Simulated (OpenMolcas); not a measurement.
**CH2N (SMILES C=[N]): UBP86/aug-cc-pVTZ**

Aim: the energy change on altering one bond length of CH2N at UBP86/aug-cc-pVTZ, from 2 runs. 

The calculation is run with OpenMolcas 26.06.

## Step 1: The structure to begin with

The species is CH2N (4 atoms), typed as a doublet with charge 0. As SMILES, `C=[N]`. The coordinates come from a GFN2-xTB relaxation.

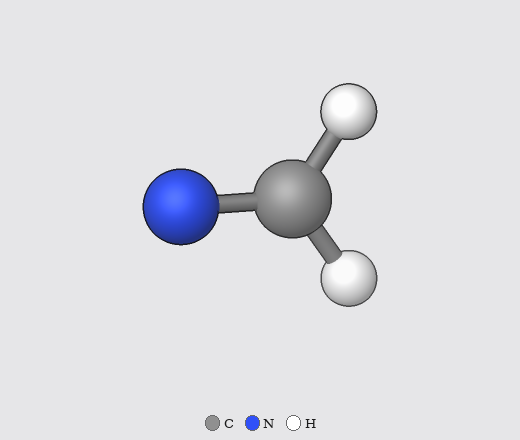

The structure, seen from a chosen angle (carbon grey, nitrogen blue, hydrogen white).

## Step 2: Energy and gradient at UBP86/aug-cc-pVTZ

Input file mol.xyz:

```xyz
4

C      0.002710     0.001910    -0.000060
N      0.728320     0.589110     0.775720
H     -0.865040     0.458820    -0.492030
H      0.134020    -1.049840    -0.283630
```

Input file job.input:

```
* CH2N Kohn-Sham DFT
&GATEWAY
BASLIB
$CurrDir
COORD
mol.xyz
BASIS
aug-cc-pVTZ
GROUP
NoSym
&SEWARD
&SCF
UHF
SPIN
2
KSDFT
2
1.0 GGA_X_B88
1.0 GGA_C_P86
PRORBITALS
1 1
&ALASKA
```

The basis set aug-cc-pVTZ is read from a file made from the Basis Set Exchange's data (not shown).

The run is started by

```
$ export MOLCAS_MEM=1860
$ pymolcas job.input > job.log
```

Log:

```text
--- Start Module: gateway ---

                                              &GATEWAY

                       available to each process: 1.9 GB of memory, 1 thread

 Basis Set     1 Label: C.AUG-CC-PVTZ
 Basis set is read from library:.
 basistype.tbl is not found

 Basis Set     2 Label: N.AUG-CC-PVTZ
 Basis set is read from library:.
 basistype.tbl is not found

 Basis Set     3 Label: H.AUG-CC-PVTZ
 Basis set is read from library:.
 basistype.tbl is not found

++    Symmetry information:
      ---------------------

                    Character Table for C1

                             E
                    a        1  x, y, xy, Rz, z, xz, Ry, yz, Rx, I
--

++    Basis set information:
      ----------------------

      Basis set label: C.AUG-CC-PVTZ.........

      Electronic valence basis set:
      ------------------
      Associated Effective Charge   6.000000 au
      Associated Actual Charge      6.000000 au
      Nuclear Model: Point charge

      Shell  nPrim  nBasis  Cartesian Spherical Contaminant
         s      11       5        X
         p       6       4        X
         d       3       3                 X
         f       2       2                 X

      Basis set label: N.AUG-CC-PVTZ.........

[... 120 lines left out ...]
      Nuclear repulsion energy =   28.02114446
[... 66 lines left out ...]
++ Convergence information
                               UHF [...]      iterations: Energy and convergence statistics
[... 17 lines left out ...]
       Convergence after  13 Iterations
[... 3 lines left out ...]
 *                                             SCF/KS-DFT Program, Final results                                             *
 *                                                       Final Results                                                       *
[... 85 lines left out ...]
      Title: Natural orbitals
[... 62 lines left out ...]
      Dipole Moment (debye):
[... 29 lines left out ...]
 Basis Label        Type   Center Phase
   1   C1           x         1     1
   2   C1           y         1     1
   3   C1           z         1     1
   4   N2           x         2     1
   5   N2           y         2     1
   6   N2           z         2     1
   7   H3           x         3     1
   8   H3           y         3     1
   9   H3           z         3     1
  10   H4           x         4     1
  11   H4           y         4     1
  12   H4           z         4     1

                     No automatic utilization of translational and rotational invariance of the energy is employed.

 DFT contribution computed for a moving grid.

 Conventional ERI gradients!

 **************************************************
 *              Molecular gradients               *
 **************************************************

  Irreducible representation: a
 ------------------------------------------------------------------------------------------
                              X                       Y                       Z
 ------------------------------------------------------------------------------------------
  C1                2.52334614786669E-02    2.03609384532109E-02    2.62241883975785E-02
  N2               -2.72366465928613E-02   -2.20368289462387E-02   -2.88611954287905E-02
  H3                6.35233812799596E-03   -7.26020668727068E-03    2.42795146783603E-03
  H4               -4.34915301381456E-03    8.93609718031696E-03    2.09055563382243E-04
 ------------------------------------------------------------------------------------------

--- Stop Module: alaska /rc=_RC_ALL_IS_WELL_ ---
--- Module alaska spent 7 seconds ---

.##################.
.# Happy landing! #.
.##################.

    Timing: Wall=46.97 User=40.15 System=6.79
```

It took 47 s on 1 thread of Arm Neoverse V1, shared host; peak memory 1.1 GiB.

## Step 3: The distorted shape, same level

Input file mol.xyz:

```xyz
4

C     -0.178713    -0.144906    -0.194026
N      0.728320     0.589110     0.775720
H     -1.046463     0.312004    -0.685996
H     -0.047403    -1.196656    -0.477596
```

Input file job.input:

```
* CH2N Kohn-Sham DFT
>>> EXPORT MOLCAS_PRINT=2
&GATEWAY
BASLIB=$CurrDir
COORD=mol.xyz
BASIS=aug-cc-pVTZ
GROUP=NoSym
&SEWARD
&SCF
UHF
SPIN=2
KSDFT=2
1.0 GGA_X_B88
1.0 GGA_C_P86
PRORBITALS=1 1
&ALASKA
```

The basis set aug-cc-pVTZ is read from a file made from the Basis Set Exchange's data (not shown).

The run is started by

```
$ export MOLCAS_MEM=1860
$ pymolcas job.input > job.log
```

Log, shortened:

```text
--- Start Module: gateway ---
[...]
       Convergence after  15 Iterations
[...]
      Dipole Moment (debye):
[... 29 lines left out ...]
 Basis Label        Type   Center Phase
   1   C1           x         1     1
[...]
 *              Molecular gradients               *
 **************************************************
  Irreducible representation: a
 ------------------------------------------------------------------------------------------
                              X                       Y                       Z
 ------------------------------------------------------------------------------------------
  C1               -8.12480767819541E-02   -6.57864385485731E-02   -8.75002466527603E-02
  N2                9.44379838053191E-02    7.64200781863438E-02    1.01086437483776E-01
  H3               -3.03227285968832E-03   -1.07075585821970E-02   -6.05396678044046E-03
  H4               -1.01576341636848E-02    7.39189444227684E-05   -7.53222405058085E-03
 ------------------------------------------------------------------------------------------
--- Stop Module: alaska /rc=_RC_ALL_IS_WELL_ ---
[...]
```

Run time: 52 s. Hardware: 1 thread of Arm Neoverse V1, shared host; peak memory 1.1 GiB.

## Step 4: Outcome

At UBP86/aug-cc-pVTZ:

| quantity | value |
| --- | --- |
| first shape: total energy | -94.01497 Eh |
| first shape: dipole moment | 2.52 D |
| first shape: HOMO energy (highest over α and β) | -6.17 eV |
| first shape: LUMO energy (lowest over α and β) | -4.02 eV |
| first shape: ⟨S²⟩ | 0.756 |
| first shape: largest force on an atom | 2.334 eV/Å |
| distorted shape: total energy | -93.96147 Eh |
| distorted shape: dipole moment | 2.47 D |
| distorted shape: HOMO energy (highest over α and β) | -6.93 eV |
| distorted shape: LUMO energy (lowest over α and β) | -4.15 eV |
| distorted shape: ⟨S²⟩ | 0.790 |
| distorted shape: largest force on an atom | 8.127 eV/Å |
| energy change with the C1–N2 bond stretched from 1.214 to 1.517 Å | 1.456 eV |

**Reading.** With the C1–N2 bond stretched from 1.214 to 1.517 Å the energy rises by 1.46 eV (34 kcal/mol). The first shape isn't relaxed at this level, so the change isn't measured from a minimum. The largest force (first shape) is 2.33 eV/Å: the shape isn't a stationary point for this species at this level. Mulliken charges (first shape) run from -0.39 on N2 to +0.36 on H3; in a basis this large or diffuse they mean little. Mulliken charges (distorted shape) run from -0.38 on C1 to +0.35 on H3; in a basis this large or diffuse they mean little.
